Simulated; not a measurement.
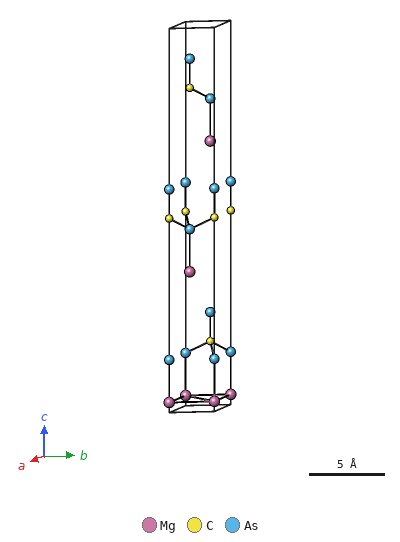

Figure 1. The input geometry (ball-and-stick view of the cell 3 times as large as that of the calculation, set on its symmetry axes, seen slightly off an axis). An atom can appear more than once, as a periodic image.

## Wannier-function calculation, with input and output: MgAs2C

System: MgAs2C (4 atoms in the cell).
Method: DFT, PBE, plane waves, PAW, no spin polarisation.

The structure was built on a prototype by a generator; it need not be a known phase. The geometry comes from this level: r2SCAN. It belongs to a series of runs on one base structure; here: no frozen window.

What the program printed
```
basis.fft_grid_basis auto: the FFT boxes are laid along the combinations [[1, -1, 0], [0, 1, 0], [0, -1, 1]] of the cell's own vectors, 3.078, 8.916 and 3.078 Å long. The dense box has 24×60×24 points. Along the cell's own vectors, as sized, it would have 60×60×60, 6.25 times as many. Of the 6 symmetry operations that the crystal satisfies within crystal.symmetry.tolerance (time reversal apart; of a slab, those that keep its plane) the dense box along the cell's own vectors carries 6, and the one as laid loses 4 of those. basis.fft_grid_basis: typed keeps the cell's own vectors: state it where this run's energies or levels are differenced outside the engine with another run's, or held beside a run that keeps those vectors. Those combinations have planes normal to reciprocal vector 3, as the cell's own vectors have. Each planar average written beside output.write_density, output.write_potential has a row for each plane of the box: 24. The volumetric files lie along those combinations, not along the cell's own vectors: a cube or XSF file states them, and fields.json those of NumPy files.
scf.n_extra_bands = 10 over 22 filled bands (N_el = 44.0): the run solves 32 bands
Engine: dft, aarch64-unknown-linux-gnu
Pseudopotentials: kind: paw
Pseudopotential: Mg, paw, valence charge 10, recommended cutoff 420 eV (normal), Mg.paw
Pseudopotential: C, paw, valence charge 4, recommended cutoff 420 eV (normal), C.paw
Pseudopotential: As, paw, valence charge 15, recommended cutoff 420 eV (normal), As.paw
Functional definition: PBE
  parameter kappa = 0.804
  parameter beta = 0.06672455060314922
  exchange = pbe_x(kappa = kappa, mu = beta*pi^2/3)
  correlation = pbe_c(beta = beta)
Crystal: 4 atoms, lattice volume = 71.688 Å³
Basis set: ecut = 420 eV, 1397 PW (Γ), FFT grids on a1−a2, a2, −a2+a3
Bands: 32, of which v1, the nominal top of the filled ones, is band 22 counted from 1 (21 counted from 0)
Symmetry: 6 space group operations
Space group: R3m (ITA 160), of the structure as read, at distance tolerance 4.2e-5 Å
k-points: 65 of 512 (time reversal used)
Non-local potential: Mg, projectors of the file, l = 0: 3, l = 1: 2, l = 2: 1
Non-local potential: C, projectors of the file, l = 0: 2, l = 1: 2, l = 2: 1
Non-local potential: As, projectors of the file, l = 0: 2, l = 1: 2, l = 2: 3, l = 3: 1
PAW form: soft (Blöchl's): semilocal exchange-correlation on the pseudo side does not see the compensation charge
PAW one-centre angular grid: Mg, 110 points (default); XC on 64 Gauss nodes
PAW one-centre angular grid: C, 110 points (default); XC on 64 Gauss nodes
PAW one-centre angular grid: As, 590 points (default); XC on 64 Gauss nodes
Initial density: superposition of atomic densities (neutral atoms: chi_scale 0, normalization atom), corrected by the library's trained network
Initial wavefunctions: pseudopotential atomic-orbital guess
Functional: x = pbe(κ = 0.804, μ = 0.2195149727645171), c = pbe(β = 0.06672455060314922)
SCF iter   1: F=—  HF=-11885.072357 eV  |F-HF|=—  |Δ(HF+E_count)|=         —  Δρ=4.21e-3  dr2=9.42e-2  ethr=1.77e-3  ⟨swp⟩=6.2  Hψ=9363  notcnv=0  defer=5
preconditioner: auto → Kerker (q_TF=auto, 2.515 Å⁻¹)  [metal: Δε(μ)=0.017 eV  Ē_g=12.105 eV  σ=0.020 eV  W_gap=0.21  n_scr=18 (ndim 8)  ℏωp=17.5 eV  f_vac=0.000  D(μ)=4.35/eV (n_scr^D=44)]
SCF iter   2: F=—  HF=-11885.065170 eV  |F-HF|=—  |Δ(HF+E_count)|=   7.19e-3  Δρ=2.58e-3  dr2=4.89e-2  ethr=2.14e-4  ⟨swp⟩=1.1  Hψ=2605  notcnv=0  defer=64
SCF iter   3: F=—  HF=-11885.057995 eV  |F-HF|=—  |Δ(HF+E_count)|=   7.17e-3  Δρ=8.93e-4  dr2=5.56e-3  ethr=1.11e-4  ⟨swp⟩=2.0  Hψ=2357  notcnv=0  defer=167
SCF iter   4: F=—  HF=-11885.057049 eV  |F-HF|=—  |Δ(HF+E_count)|=   9.46e-4  Δρ=5.75e-4  dr2=7.30e-4  ethr=1.26e-5  ⟨swp⟩=2.0  Hψ=3165  notcnv=0  defer=204
SCF iter   5: F=—  HF=-11885.056920 eV  |F-HF|=—  |Δ(HF+E_count)|=   1.29e-4  Δρ=2.97e-4  dr2=1.07e-4  ethr=1.66e-6  ⟨swp⟩=2.0  Hψ=2718  notcnv=0  defer=204
SCF iter   6: F=—  HF=-11885.056910 eV  |F-HF|=—  |Δ(HF+E_count)|=   1.05e-5  Δρ=7.64e-5  dr2=4.79e-6  ethr=2.42e-7  ⟨swp⟩=2.0  Hψ=2866  notcnv=0  defer=204
SCF iter   7: F=—  HF=-11885.056910 eV  |F-HF|=—  |Δ(HF+E_count)|=   1.24e-7  Δρ=2.38e-5  dr2=5.15e-7  ethr=1.09e-8  ⟨swp⟩=2.0  Hψ=3097  notcnv=0  defer=205
SCF iter   8: F=—  HF=-11885.056910 eV  |F-HF|=—  |Δ(HF+E_count)|=   3.49e-7  Δρ=1.06e-5  dr2=1.39e-7  ethr=2.27e-10  ⟨swp⟩=8.4  Hψ=8790  notcnv=0
SCF iter   9: F=-11885.056910 eV  HF=-11885.056910 eV  |F-HF|=1.21e-8  |Δ(HF+E_count)|=   2.45e-8  Δρ=4.12e-6  dr2=2.72e-8  ethr=2.27e-10  ⟨swp⟩=3.1  Hψ=4274  notcnv=0
SCF 1 converged in 9 iterations: F = -11885.056910 eV  dr2 = 2.72e-8
  greatest PAW one-centre occupation: 1.000 electrons in one spin orbital (limit 2), on the Mg atom at site 0 (counted from 0), in its partial waves of l = 0
NSCF: frozen V_eff on 73 k-points
NSCF: frozen V_eff on 34 k-points
the Wannier pass solved 34 of the 216 points of its mesh, and has the states at the others by symmetry: states obtained by the crystal's operations at points that were solved too leave a residual of 2.44e-13 eV (read by the count's bands and the next), within 5.56e-6 eV
NSCF: frozen V_eff on 34 k-points
the Wannier pass solved 34 of the 216 points of its mesh, and has the states at the others by symmetry: states obtained by the crystal's operations at points that were solved too leave a residual of 3.00e-13 eV (read by the count's bands and the next), within 5.56e-6 eV
SCF converged after 9 iterations
Free energy (F): -11885.056910 eV
Harris-Foulkes:  -11885.056910 eV  (|F-HF|=1.21e-8)
Internal energy: -11885.051823 eV  (E = F + TS)
E sigma→0 (E₀):  -11885.054366 eV
Entropy (-TS):   -0.005086 eV (-1.272 meV/atom)
Fermi energy:    9.666578 eV
--- Per-component energies (eV) ---
  E_band       = -829.798335
  E_kinetic    = 368.072544
  E_local      = -5637.920552  (includes V_loc(G=0)·N_el)
  E_nonlocal   = -1217.296821
  E_hartree    = 2741.352492
  E_xc         = -234.629965
  E_vxc        = -254.391018  (∫ρ·V_xc dr)
  E_paw        = -4062.055456  (= ΣΔE_a)
  E_vpaw       = 429.028338  (= ΣTr[D̂ρ^β])
  E_aug_tail   = 0.000019  (compensation charges beyond the density's cutoff)
  E_ewald      = -3842.574085
  E_smearing   = -0.005086  (= −TS)
  E_closure    = 0.000000  (closes the sum)
  Σ components = -11885.056910   (vs F -11885.056910, Δ=0.00e0)
--- Band table (eV; the first three rows and the last of 65) ---
  k-point 0: bands = ["-66.4088", "-33.1999", "-33.1262", "-33.1262", "-27.4560", "-27.4560", "-27.3406", "-27.3406", "-27.3273", "-26.7583", "-26.7583", "-26.7552", "-26.7314", "-26.7314", "-8.0177", "-3.8760", "0.8770", "5.2015", "5.5757", "7.1617", "7.1617", "11.7467", "12.6117", "13.1764", "13.1764", "14.3941", "14.3941", "14.5379", "19.0313", "20.5053", "21.0977", "21.0977"]
  k-point 1: bands = ["-66.4084", "-33.1993", "-33.1315", "-33.1275", "-27.4567", "-27.4516", "-27.3427", "-27.3411", "-27.3246", "-26.7589", "-26.7546", "-26.7528", "-26.7330", "-26.7318", "-7.7337", "-3.6102", "1.1120", "5.2713", "5.5218", "6.1120", "6.7266", "11.1178", "12.4932", "13.0031", "13.0139", "13.8006", "14.5277", "14.9376", "18.9486", "19.3320", "19.7783", "21.0119"]
  k-point 2: bands = ["-66.4072", "-33.1977", "-33.1442", "-33.1307", "-27.4585", "-27.4409", "-27.3479", "-27.3425", "-27.3178", "-26.7612", "-26.7462", "-26.7458", "-26.7367", "-26.7328", "-6.8972", "-2.8627", "1.4603", "3.2430", "5.6857", "5.8981", "6.9515", "8.6229", "10.9768", "12.1920", "12.7064", "14.4983", "15.1063", "15.5662", "16.3248", "17.8368", "18.2811", "19.2988"]
  k-point 64: bands = ["-66.4088", "-33.1999", "-33.1262", "-33.1262", "-27.4560", "-27.4560", "-27.3406", "-27.3406", "-27.3273", "-26.7583", "-26.7583", "-26.7552", "-26.7314", "-26.7314", "-8.0168", "-3.8917", "1.1211", "3.7224", "7.1617", "7.1617", "7.8716", "10.0433", "12.1871", "13.1750", "13.1750", "14.3981", "14.3981", "15.7831", "19.8946", "20.7841", "21.1995", "21.1995"]
Wannier search: line search 1 of at most 1000: gauge-dependent spread (as the search counts it) 3.7629054 Å², largest recent change 6.2e0 Å² and fall left 6.1e-2 Å² against conv_tol 1.0e-8 Å², 0 stops escaped
WARN: [file] 104 periodic images of 104 elements of H(R) lie 4.88e-4 to 1.95e-3 Å beyond their element's nearest image, near the 9.77e-4 Å window within which an element is shared among its images; whether they share it moves the interpolated H(k) by 1.0e-2 eV (Frobenius norm, root mean square over the Brillouin zone); at the model's own mesh points H(k) does not change
```

File wannier.spreads.toml
```
omega_i_ang2 = 17.628702243025174
omega_d_ang2 = 0.16447358748378604
omega_od_ang2 = 2.7472416419357226
omega_total_ang2 = 20.540417472444684
least_projectability = 0.002768874175611024
b_vectors_match_mmn = true
n_iter = 67
converged = true
rejected_fitted_steps = 2
dis_converged = true
dis_n_iter = 2710
dis_n_moved = 0

[[wannier]]
r = [0.023357702623384425, -0.022077115600099687, 11.006023168974279]
spread = 1.9385566645176482

[[wannier]]
r = [-0.005247833881398896, 0.03597183292175667, 11.006112526107348]
spread = 1.9386810901878846

[[wannier]]
r = [-0.27068153765822156, -0.15615763664615284, 13.093921938476202]
spread = 1.9444357886846149

[[wannier]]
r = [0.27297328564771867, -0.156858956214825, 13.091350980744235]
spread = 1.945839544775481

[[wannier]]
r = [0.0005626712670263993, 0.31519018836808516, 13.09092357223921]
spread = 1.9460458917444328

[[wannier]]
r = [-0.000022334171707558626, 0.35324546942543833, 22.828468500687645]
spread = 2.0894688672070743

[[wannier]]
r = [0.30589293521806926, -0.17663753724228937, 22.82846482866813]
spread = 2.0894763270998737

[[wannier]]
r = [-0.30583391426013856, -0.17657780480972754, 22.828446453212997]
spread = 2.08952537073219

[[wannier]]
r = [1.5390425869182827, 0.8885634580490888, 9.03339853322576]
spread = 2.13427552363045

[[wannier]]
r = [-0.019648504050394734, -0.01505779789336132, 12.011515876689392]
spread = 2.424112403868122

[[curvature_check]]
after_line_search = 20
omega_tilde_before_ang2 = 3.1246984640378
krylov_steps = 38
lowest_ritz_value_ang2 = -0.5674384915209556
residual_ang2 = 2.7823805206195454e-18
settled = true
first_negative_step = 4
curvature_along_ang2 = -0.5568510608402344
angle_rad = 0.7845859125003852
omega_tilde_after_ang2 = 2.9808105341247937
outcome = "escaped"

[[curvature_check]]
after_line_search = 38
omega_tilde_before_ang2 = 2.9117178805060155
krylov_steps = 34
lowest_ritz_value_ang2 = -9.357418056743115e-5
residual_ang2 = 4.706997166885178e-15
settled = true
first_negative_step = 9
curvature_along_ang2 = -9.357418056743128e-5
angle_rad = 0.05928973795771605
omega_tilde_after_ang2 = 2.9117173505458593
outcome = "escaped"

[[curvature_check]]
after_line_search = 67
omega_tilde_before_ang2 = 2.9117152294195088
krylov_steps = 30
lowest_ritz_value_ang2 = 0.00010234475532862711
residual_ang2 = 1.3551814712724856e-12
settled = true
outcome = "no-negative-curvature"
```

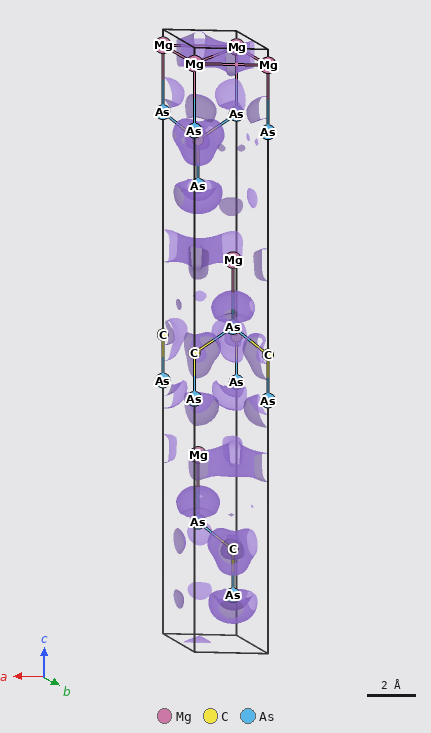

Figure 2. Isosurface of the electron localisation function at 0.65 (purple), seen at an oblique angle. Only the valence region is drawn (cores and ρ < 0.01 e/Å³ removed). Sticks mark near contacts. The outline is the cell set on symmetry axes. Along the contacts the grid gives the following. Mg–As (2.90 Å): the ELF is about 0.75 at the midpoint. The fields are those of the smooth PAW valence density.

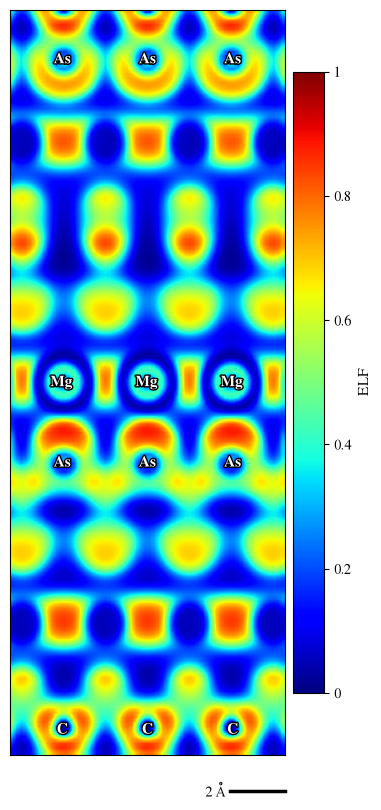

Figure 3. Electron localisation function on the (010) plane of the conventional cell. Atoms in the plane: Mg, C and As. Mg–As (2.90 Å): the ELF is about 0.75 at the midpoint. Mg–Mg (3.08 Å): the ELF peaks at about 0.80 between the atoms (a covalent bond).

This output came from the following input.

Input file
```yaml
crystal:
  lattice:
    - [1.5390595468, 0.8885764436, 8.7365915422]
    - [-1.5390595468, 0.8885764436, 8.7365915422]
    - [0.0, -1.7771528874, 8.7365915421]
  atoms:
    - { symbol: Mg, position: [0.973640022, -0.026359978, -0.026359978] }
    - { symbol: C, position: [0.4946589902, 0.4946589902, 0.4946589902] }
    - { symbol: As, position: [0.4188659005, 0.4188659005, 0.4188659005] }
    - { symbol: As, position: [0.8628350872, 0.8628350872, 0.8628350872] }
kpoints:
  mp_grid: { grid: [8, 8, 8] }
  band_path:
    path:
      - [[0.0, 0.0, 0.0], [-0.5, -0.5, -0.5], [-0.5, -0.1735629368651, -0.8264370631349]]
      - [[-0.1735629368651, 0.1735629368651, -0.5], [4.333729335648e-16, 2.92014947722e-16, -0.5], [0.0, 0.0, 0.0], [5.000266081637e-16, 0.3367814684326, -0.3367814684326]]
      - [[-0.3367814684326, 3.165307652226e-16, -0.6632185315674], [-0.5, 1.130329003318e-16, -0.5], [0.0, 0.0, 0.0]]
    npoints: 10
hamiltonian:
  xc: pbe
scf:
  occupations: { method: fermi_dirac, width: 0.02 }
  n_extra_bands: 10
output:
  forces: false
  stress: false
  eigenvalues: true
  wannier:
    kmesh: [6, 6, 6]
    projections:
      - { species: Mg, l: s, shell: 3 }
      - { species: C, l: p, shell: 2 }
      - { species: As, l: p, shell: 4 }
    minimise: true
    write_hr: true
    conv_tol: 1.0e-08
    max_iter: 1000
    disentanglement: { window: [-0.68, 20.55] }
  write_density: true
  write_potential: true
  elf: true
  volumetric_format: npy
```

File wannier.win
```
! dft wannier90 interface
! projections by site (counted from 0) and shell: 0 3S, 1 2P, 2 4P, 3 4P
! states of the run's bands (counted from 1): 1-34
num_bands = 34
num_wann  = 10
num_iter  = 2000
conv_tol = 1e-8
conv_window = 5
dis_win_min = -0.68
dis_win_max = 20.55
dis_num_iter = 10000
guiding_centres = true
ws_search_size = 3 2 2
write_hr = true

begin unit_cell_cart
Ang
        1.539059546819765       0.8885764434580534        8.736591542186723
       -1.539059546819765       0.8885764434580534        8.736591542186723
                      0.0      -1.7771528875077127        8.736591542126552
end unit_cell_cart

begin atoms_frac
Mg               0.973640022             -0.026359978             -0.026359978
C               0.4946589902             0.4946589902             0.4946589902
As              0.4188659005             0.4188659005             0.4188659005
As              0.8628350872             0.8628350872             0.8628350872
end atoms_frac

mp_grid = 6 6 6
```

Run as:
```bash
dft run input.yaml --threads 4 --pin off --max-ram 3686MiB --backend cpu --events-out ev --progress --plain --runs-dir out
```

Summary

```csv
quantity,value
outcome,converged
space group (tolerance 0.01 Å),R3m (160)
electrons treated,44
free energy,−11885.0569 eV
total spread of the Wannier functions,20.540 Å²
Fermi energy,9.667 eV
band gap,none (metallic)
hardware,"4 threads of Arm Neoverse V2, 24 GiB of memory available, shared host"
wall time,17 s (CPU time 64 s)
peak memory,0.57 GiB
```

Remarks

Settings chosen away from the usual ones: no frozen window.
